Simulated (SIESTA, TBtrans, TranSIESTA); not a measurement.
# 3 layers of Pt in Fe(100), on the host's in-plane sites: electron transport, part 2 of 4

Aim: the magnetoresistance of 3 layers of Pt in Fe(100), on the host's in-plane sites. The current runs along the third cell vector; the first and last atoms are layers of the leads.

SIESTA 5.4.2, TranSIESTA 5.4.2 and TBtrans 5.4.2; LDA, numerical atomic orbitals (SZP), PseudoDojo norm-conserving files converted to PSML; Green functions with half-infinite leads (the session's first sound run).

So far. Step 2 (One principal layer of the lead): SIESTA lists orbital radii in bohr. The longest on the lead's atoms, 6.52 bohr, is 3.45 Å, so two such orbitals overlap up to 6.90 Å; the nearest atoms of layers two apart are 10.11 Å apart. The projectors of the pseudopotentials let the Hamiltonian reach a little farther than the overlap.

### Step 3. The junction at zero bias, case parallel

This step: LDA, numerical atomic orbitals (SZP), PseudoDojo norm-conserving files converted to PSML; open system by non-equilibrium Green functions (TranSIESTA 5.4.2).

Now the junction itself. A periodic cycle gives a start, then the density is found from Green functions with open boundaries, summed on a complex contour that starts below the deepest valence shell.

The input, DEV.fdf:

```
SystemLabel DEV
NumberOfAtoms 20
NumberOfSpecies 2
%block ChemicalSpeciesLabel
  1 26 Fe
  2 78 Pt
%endblock ChemicalSpeciesLabel
LatticeConstant 1.0 Ang
%block LatticeVectors
  2.830000 0.000000 0.000000
  0.000000 2.830000 0.000000
  0.000000 0.000000 29.914491
%endblock LatticeVectors
AtomicCoordinatesFormat Ang
%block AtomicCoordinatesAndAtomicSpecies
  0.000000 0.000000 0.707500 1
  1.415000 1.415000 2.122500 1
  0.000000 0.000000 3.537500 1
  1.415000 1.415000 4.952500 1
  0.000000 0.000000 6.367500 1
  1.415000 1.415000 7.782500 1
  0.000000 0.000000 9.197500 1
  1.415000 1.415000 10.612500 1
  0.000000 0.000000 12.296582 2
  1.415000 1.415000 14.249746 2
  0.000000 0.000000 16.202909 2
  1.415000 1.415000 17.886991 1
  0.000000 0.000000 19.301991 1
  1.415000 1.415000 20.716991 1
  0.000000 0.000000 22.131991 1
  1.415000 1.415000 23.546991 1
  0.000000 0.000000 24.961991 1
  1.415000 1.415000 26.376991 1
  0.000000 0.000000 27.791991 1
  1.415000 1.415000 29.206991 1
%endblock AtomicCoordinatesAndAtomicSpecies
%block DM.InitSpin
  1 2.50
  2 2.50
  3 2.50
  4 2.50
  5 2.50
  6 2.50
  7 2.50
  8 2.50
  12 2.50
  13 2.50
  14 2.50
  15 2.50
  16 2.50
  17 2.50
  18 2.50
  19 2.50
  20 2.50
%endblock DM.InitSpin
XC.Functional LDA
XC.Authors PW92
PAO.BasisSize SZP
PAO.EnergyShift 0.01 Ry
PAO.SplitNorm 0.15
Mesh.Cutoff 300 Ry
ElectronicTemperature 300 K
Spin polarized
MaxSCFIterations 200
SCF.MustConverge true
SCF.DM.Tolerance 0.002
SCF.H.Tolerance 0.03 eV
TS.SCF.DM.Tolerance 0.0001
TS.SCF.H.Tolerance 2.205e-04 Ry
SCF.Mixer.Method Pulay
SCF.Mixer.Weight 0.05
SCF.Mixer.History 10
WriteMullikenPop 1
%block kgrid.MonkhorstPack
  10 0 0 0.0
  0 10 0 0.0
  0 0 2 0.0
%endblock kgrid.MonkhorstPack
%block TS.Elecs
  Left
  Right
%endblock TS.Elecs
%block TS.Elec.Left
  HS ELEC.TSHS
  DM-init bulk
  chemical-potential Left
  semi-inf-direction -A3
  electrode-position 1
  bulk true
  Eta 0.0001 eV
  Out-of-core true
  tbt.Out-of-core false
%endblock TS.Elec.Left
%block TS.Elec.Right
  HS ELEC.TSHS
  DM-init bulk
  chemical-potential Right
  semi-inf-direction +A3
  electrode-position end -1
  bulk true
  Eta 0.0001 eV
  Out-of-core true
  tbt.Out-of-core false
%endblock TS.Elec.Right
%block TS.ChemPots
  Left
  Right
%endblock TS.ChemPots
%block TS.ChemPot.Left
  mu V/2
  contour.eq
    begin
      C-Left
      T-Left
    end
%endblock TS.ChemPot.Left
%block TS.Contour.C-Left
  part circle
  from -120.0 eV + V/2 to -10 kT + V/2
  points 40
  method g-legendre
%endblock TS.Contour.C-Left
%block TS.Contour.T-Left
  part tail
  from prev to inf
  points 10
  method g-fermi
%endblock TS.Contour.T-Left
%block TS.ChemPot.Right
  mu -V/2
  contour.eq
    begin
      C-Right
      T-Right
    end
%endblock TS.ChemPot.Right
%block TS.Contour.C-Right
  part circle
  from -120.0 eV - V/2 to -10 kT - V/2
  points 40
  method g-legendre
%endblock TS.Contour.C-Right
%block TS.Contour.T-Right
  part tail
  from prev to inf
  points 10
  method g-fermi
%endblock TS.Contour.T-Right
TS.Elecs.Neglect.Principal true
TS.Contours.Eq.Pole 2.5 eV
%block TS.Contours.nEq
  neq
%endblock TS.Contours.nEq
%block TS.Contour.nEq.neq
  part line
  from -|V|/2 - 5 kT to |V|/2 + 5 kT
  delta 0.02 eV
  method mid-rule
%endblock TS.Contour.nEq.neq
Diag.ParallelOverK true
SaveElectrostaticPotential true
DM.UseSaveDM true
SolutionMethod transiesta
TS.Voltage 0 eV
TS.SCF.dQ.Converge false
TS.Contours.nEq.Eta 0.005 eV
```

Command:

```bash
$ OMP_NUM_THREADS=1 mpirun -n 4 siesta DEV.fdf > parallel.scf0.out
```

The log of the run:

```text
[set-up: chosen lines alone; mixer, timer, moment and ruler lines and repeats of a warning are left out throughout]
                           *  WELCOME TO SIESTA  *
reinit: Reading from file DEV.fdf
reinit: System Label: DEV
Semicore shell(s) with  8 electrons included in the valence for Fe
Semicore shell(s) with  8 electrons included in the valence for Pt
# WARNING: This information might be incomplete!
siesta: System type = bulk
initatomlists: Number of atoms, orbitals, and projectors:     20   260   402
redata: Spin configuration                          = collinear
redata: Mesh Cutoff                                 =   300.0000 Ry
redata: Max. number of SCF Iter                     =      200
Total number of electrons:   326.000000
siesta: k-grid: Number of k-points = 116
Electrode: Left has very few k-points in the semi-infinite direction, at least 20 is recommended.
ts: Voltage                                         =    0.0000 Volts
ts: Electronic temperature                          =  300.000000 K
ts: Solution method                                 =    BTD
ts:           >> Electrodes <<
ts: >> Left
ts:   Semi-infinite direction for electrode         = negative wrt. E3
ts:   Chemical shift                                =    0.000000 eV
ts:   Electronic temperature                        =  300.000000 K
ts:   Bulk H, S in electrode region                 =    T
ts: >> Right
ts:   Semi-infinite direction for electrode         = positive wrt. E3
ts:   Chemical shift                                =    0.000000 eV
ts:   Electronic temperature                        =  300.000000 K
ts:   Bulk H, S in electrode region                 =    T
ts:            >> Residual contour <<
ts:    Number of poles                              =   16
ts:          >> Equilibrium contour <<
 Left principal cell is perfect!
 Right principal cell is perfect!
Attempting to read DM, EDM from TSDE file... Failed...
Attempting to read DM from file... Failed...
transiesta: Initialization run using siesta
InitMesh: MESH = 30 x 30 x 320 = 288000
InitMesh: Mesh cutoff (required, used) =   300.000   310.579 Ry
[...]
iscf     Eharris(eV)        E_KS(eV)     FreeEng(eV)     dDmax    Ef(eV) dHmax(eV)
   scf:    1   -64127.673015   -67112.850151   -67112.886834  0.891598 -1.837239619.903371
   scf:    2   226121.997610    23375.946165    23375.916002  3.255964 -9.166631**********
   scf:    3   -75369.276199   -64563.912708   -64563.966327  3.145921 -1.466759586.594622
   scf:    4   -68659.897768   -68366.289300   -68366.329900  0.683384 -2.805959 87.760111
   scf:    5   -68092.018638   -68358.201670   -68358.244241  0.276176 -2.963398228.873258
   scf:    6   -68619.733208   -68527.935472   -68527.970450  0.096626 -2.886325 87.115915
   scf:    7   -68540.679000   -68535.660363   -68535.695647  0.019041 -2.887981 75.197027
   scf:    8   -68550.886010   -68557.805152   -68557.848408  0.159397 -3.327007 29.491637
   scf:    9   -66702.665627   -67959.477690   -67959.515506  0.356908 -3.856081416.477076
   scf:   10   -68135.928589   -68049.709250   -68049.746717  0.048712 -3.983135386.116905
   scf:   11   -58465.019304   -64191.210699   -64191.261512  0.530496 -3.499116**********
   scf:   12   -68281.530354   -68563.823215   -68563.866341  0.832398 -4.563491 25.014278
   scf:   13   -68566.685292   -68573.143839   -68573.190584  0.099997 -4.637130 24.857044
   scf:   14   -68523.524184   -68560.768998   -68560.810788  0.087570 -4.679107 58.192207
   scf:   15   -68573.302202   -68574.976181   -68575.021994  0.057307 -4.633135  5.336308
   scf:   16   -68574.729447   -68574.930395   -68574.975954  0.013393 -4.644928  5.419930
   scf:   17   -68575.300902   -68575.182727   -68575.228965  0.007244 -4.655018  1.953027
   scf:   18   -68575.257072   -68575.223041   -68575.269370  0.003662 -4.655524  1.577006
   scf:   19   -68575.104450   -68575.238680   -68575.285118  0.019394 -4.614827  2.508805
   scf:   20   -68575.288738   -68575.294746   -68575.340912  0.005559 -4.613022  0.742745
   scf:   21   -68575.298142   -68575.297672   -68575.343774  0.000727 -4.615160  0.149657
   scf:   22   -68575.293108   -68575.297044   -68575.343097  0.002152 -4.613774  0.940440
   scf:   23   -68575.295136   -68575.296492   -68575.342384  0.001440 -4.609171  1.353177
   scf:   24   -68575.302015   -68575.307065   -68575.352388  0.003393 -4.601086  0.727207
[... further lines left out ...]
ts-q:   133.512    95.533     0.486    95.533     0.470  0.527E-04  0.384E+02
ts-scf:   13   -85035.521041   -85035.507513   -85035.507513  0.000341 -4.601962  0.014157
ts-q:   133.512    95.533     0.485    95.533     0.470  0.590E-04  0.384E+02
ts-scf:   14   -85035.513204   -85035.510356   -85035.510356  0.000229 -4.601962  0.010584
ts-q:   133.512    95.533     0.485    95.533     0.470  0.132E-03  0.384E+02
ts-scf:   15   -85035.507706   -85035.509007   -85035.509007  0.000244 -4.601962  0.011054
ts-q:   133.514    95.533     0.484    95.533     0.469  0.667E-04  0.384E+02
ts-scf:   16   -85035.470266   -85035.489645   -85035.489645  0.000727 -4.601962  0.014523
ts-q:   133.514    95.533     0.484    95.533     0.469  0.170E-04  0.384E+02
ts-scf:   17   -85035.484340   -85035.487008   -85035.487008  0.000087 -4.601962  0.009824
ts-q:   133.514    95.533     0.484    95.533     0.469  0.523E-04  0.384E+02
ts-scf:   18   -85035.489215   -85035.488100   -85035.488100  0.000049 -4.601962  0.008232
ts-q:   133.514    95.533     0.484    95.533     0.469  0.861E-04  0.384E+02
ts-scf:   19   -85035.494096   -85035.491087   -85035.491087  0.000204 -4.601962  0.007644
ts-q:   133.515    95.533     0.483    95.533     0.469  0.202E-03  0.384E+02
ts-scf:   20   -85035.512292   -85035.501637   -85035.501637  0.000768 -4.601962  0.004083
ts-q:   133.516    95.533     0.482    95.533     0.469 -0.311E-04  0.385E+02
ts-scf:   21   -85035.500203   -85035.500983   -85035.500983  0.000586 -4.601962  0.008353
ts-q:   133.516    95.533     0.482    95.533     0.469 -0.111E-04  0.385E+02
ts-scf:   22   -85035.502839   -85035.501905   -85035.501905  0.000006 -4.601962  0.007543
ts-q:   133.517    95.533     0.482    95.533     0.469  0.179E-03  0.385E+02
ts-scf:   23   -85035.510373   -85035.506080   -85035.506080  0.000049 -4.601962  0.003038
ts-q:   133.517    95.533     0.482    95.533     0.468  0.191E-03  0.385E+02
ts-scf:   24   -85035.498646   -85035.502359   -85035.502359  0.000064 -4.601962  0.002812
SCF Convergence by DM+H criterion
max |DM_out - DM_in|         :     0.0000638842
max |H_out - H_in|      (eV) :     0.0028121888
     Q(TS) - Q(dev)          :     0.0001912791
SCF cycle converged after 24 iterations
[...]
siesta: E_KS(eV) =           -68575.9526
[...]
Max    0.527525    constrained
[...]
Max    0.527525    constrained
[...]
transiesta: Charge distribution, target =    326.00000
Total charge                  [Q]  :    182.23036    143.76983    326.00019
Device                        [D]  :     73.30505     60.21171
Left                          [E1] :    54.09589     41.43710
Left                 / device [C1] :     0.26230      0.21965
Right                         [E2] :    54.09589     41.43710
Right                / device [C2] :     0.24216      0.22634
Other                         [O]  :      0.22907      0.23793
Excess charge                [dQ]  :  1.91279E-04
[...]
siesta: Final energy (eV):
siesta:  Band Struct. =  -11736.979904
siesta:       Kinetic =   29818.053981
siesta:       Hartree =   18322.965253
siesta:         Edftu =       0.000000
siesta:       Eso     =       0.000000
siesta:    Ext. field =       0.000000
siesta:         Exch. =   -9295.101827
siesta:         Corr. =    -783.646497
siesta:     Bulk bias =       0.000000
siesta:   Exch.-corr. =  -10078.748324
siesta:  Ion-electron =  -68576.540249
siesta:       Ion-ion =  -38061.683243
siesta:       Ekinion =       0.000000
siesta: D3 dispersion =       0.000000
siesta:         Total =  -68575.952582
ts:         E-dN  =       0.000000
ts:     Band Stru =   -4782.776026
ts:       Kinetic =   10918.908443
ts:      Ion-elec =  -66136.944487
ts:         Total =  -85035.502359
siesta:         Fermi =      -4.601962
siesta: Atomic forces (eV/Ang):
siesta:      1    0.000000    0.000000    0.003988
siesta:      2    0.000000    0.000000    0.007475
siesta:      3    0.000000   -0.000000    0.023041
siesta:      4   -0.000000    0.000000    0.047542
siesta:      5    0.000000    0.000000   -0.054708
siesta:      6   -0.000000   -0.000000    0.094624
siesta:      7   -0.000000    0.000000   -0.344730
siesta:      8    0.000000    0.000000    0.453080
siesta:      9   -0.000000   -0.000000   -0.335285
siesta:     10   -0.000000   -0.000000   -0.001507
siesta:     11   -0.000000   -0.000000    0.322961
siesta:     12    0.000000    0.000000   -0.527525
siesta:     13    0.000000    0.000000    0.173109
siesta:     14   -0.000000   -0.000000    0.142803
siesta:     15   -0.000000    0.000000    0.064707
siesta:     16    0.000000    0.000000   -0.040162
siesta:     17    0.000000    0.000000   -0.012851
siesta:     18   -0.000000   -0.000000   -0.018498
siesta:     19   -0.000000    0.000000   -0.007192
siesta:     20    0.000000    0.000000   -0.003704
siesta: ----------------------------------------
siesta:    Tot   -0.000000   -0.000000   -0.012830
[...]
WARNING: BASIS_ENTHALPY and BASIS_HARRIS_ENTHALPY files are deprecated. They will be removed in future releases.
[...]
Mulliken Atomic Populations:
Atom #   charge [q] valence [e]      Sz [e]  Species
     1    -0.000000   16.000000    2.108322  Fe
     2    -0.000000   16.000000    2.108322  Fe
     3    -0.000007   16.000007    2.108311  Fe
     4    -0.000437   16.000437    2.107879  Fe
     5    -0.001883   16.001883    2.111924  Fe
     6    -0.005142   16.005142    2.130931  Fe
     7    -0.041386   16.041386    2.362892  Fe
     8     0.166197   15.833803    2.836063  Fe
     9    -0.135930   18.135930    0.271968  Pt
    10     0.036973   17.963027    0.088539  Pt
    11    -0.135594   18.135594    0.270475  Pt
    12     0.167386   15.832614    2.829017  Fe
    13    -0.033152   16.033152    2.290859  Fe
    14    -0.016473   16.016473    2.172759  Fe
    15     0.000134   15.999866    2.118631  Fe
    16    -0.000901   16.000901    2.110313  Fe
    17     0.000022   15.999978    2.108364  Fe
    18     0.000001   15.999999    2.108322  Fe
    19     0.000000   16.000000    2.108322  Fe
    20     0.000000   16.000000    2.108322  Fe
-------------------------------------------
 Total    -0.000191               38.460533
[...]
Job completed
Job completed
```

The job ended after 6.9 min (4 MPI ranks of Arm Neoverse V1, shared host; peak memory 0.93 GiB).

This step gave:

* orbitals: 260
* excess charge of the open region: 1.91e-4 e

Mulliken moment by atom:

| atom | Mulliken moment (μB) |
| --- | --- |
| Fe1 | 2.11 |
| Fe2 | 2.11 |
| Fe3 | 2.11 |
| Fe4 | 2.11 |
| Fe5 | 2.11 |
| Fe6 | 2.13 |
| Fe7 | 2.36 |
| Fe8 | 2.84 |
| Pt9 | 0.27 |
| Pt10 | 0.09 |
| Pt11 | 0.27 |
| Fe12 | 2.83 |
| Fe13 | 2.29 |
| Fe14 | 2.17 |
| Fe15 | 2.12 |
| Fe16 | 2.11 |
| Fe17 | 2.11 |
| Fe18 | 2.11 |
| Fe19 | 2.11 |
| Fe20 | 2.11 |

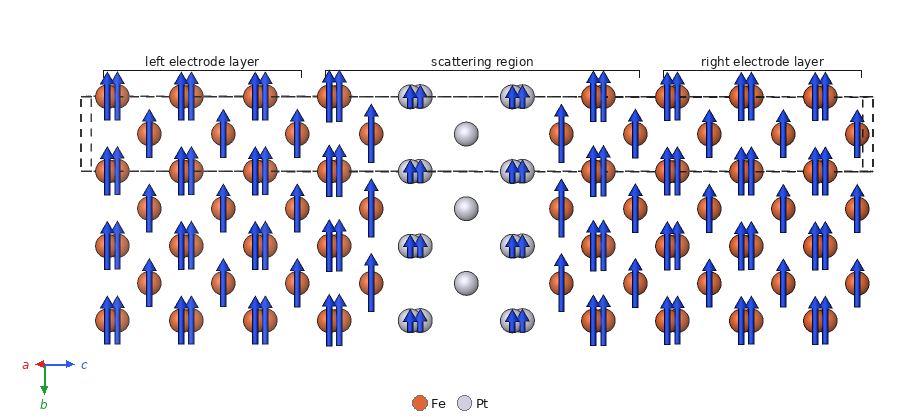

Mulliken moment as arrows, the longest 2.84 μB. Up and down stand for the sign. Arrows give size and sign along the axis of quantisation, drawn up and down the page. Each arrow also spans its atom, so small moments look longer than they are. 1×3×1 cells are drawn. Some periodic images of atoms are drawn too.

The open region is not held to a fixed charge; it ends 1.9e-4 electron over neutrality, which is small.

[end of part 2 of 4]

[Logs are printed without paths, hosts, clocks, repeated set-up lines and the standing remarks that a program may print on its own settings, such as how far it seeks lower states.]

[Hosts, paths, dates, database ids (printed as entryN), source tags and the programs' standing remarks are cut or masked in the printed files.]

[The hand estimate by Mott's formula is printed only where it lies within 25 % of the full integral.]
